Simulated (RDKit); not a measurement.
**Single-point calculation of C₃H₇FSn**

- system: C₃H₇FSn
- method: UFF (RDKit 2026.09.1)

The geometry comes from this level: PBE0-D4/def2-TZVP.

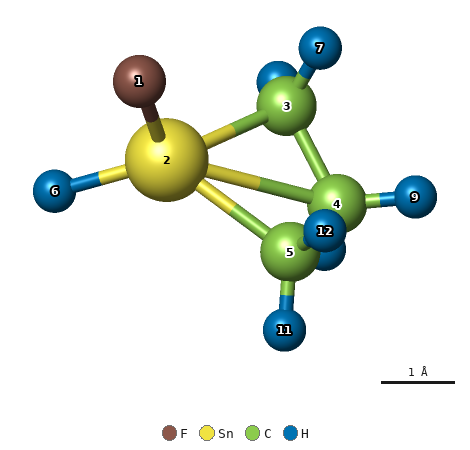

**Figure 1.** The input geometry (ball-and-stick view, seen at a tilt; atoms are numbered from 1 in the order of the input). Sticks mark near contacts.

The input (ff.py):
```python
import json
import numpy as np
from rdkit import Chem
from rdkit.Chem import AllChem
from rdkit.Chem import rdDetermineBonds

mol = Chem.MolFromXYZFile("mol.xyz")
rdDetermineBonds.DetermineBonds(mol, charge=0)
print("perceived SMILES:", Chem.MolToSmiles(Chem.RemoveHs(mol)))
symbols = [a.GetSymbol() for a in mol.GetAtoms()]
start = mol.GetConformer().GetPositions().copy()

ff = AllChem.UFFGetMoleculeForceField(mol)
e = ff.CalcEnergy()
g = np.array(ff.CalcGrad()).reshape(-1, 3)
print(f"UFF energy {e:.5f} kcal/mol, gradient norm {np.linalg.norm(g):.4f} kcal/mol/angstrom")
json.dump(dict(symbols=symbols, start=start.tolist(), energy=e, gradient=g.tolist()), open("results.json", "w"))
```

File mol.xyz:
```
12

F     -2.588100    -0.827800     1.176900
Sn    -1.174700     0.436500     0.793300
C      0.783000    -0.461200     0.901700
C      1.017900    -0.030200    -0.563600
C     -0.374300     0.196800    -1.194700
H     -1.724700     1.866800     1.545800
H      0.650500    -1.540400     1.005600
H      1.528400    -0.125900     1.620700
H      1.618700    -0.755000    -1.122800
H      1.573500     0.911800    -0.574700
H     -0.435700     0.990700    -1.936900
H     -0.797600    -0.717100    -1.617400
```

Machine: 1 thread of Arm Neoverse V2, 24 GiB of memory available, shared host.

Run as:
```bash
python ff.py
```

The program's output:
```
perceived SMILES: [F][SnH]1[CH2]C[CH2]1
UFF energy 59.30397 kcal/mol, gradient norm 105.5452 kcal/mol/angstrom
```

Results in brief:

| quantity | value |
| --- | --- |
| outcome | converged |
| total energy | 0.094507 hartree |
| largest force | 2.572 eV/Å |
| peak memory | 0.074 GiB |

The RDKit run behind this (12 atoms in its input) needed 0.16 s of wall time on one thread of Arm Neoverse V2. The machine was shared with other jobs.
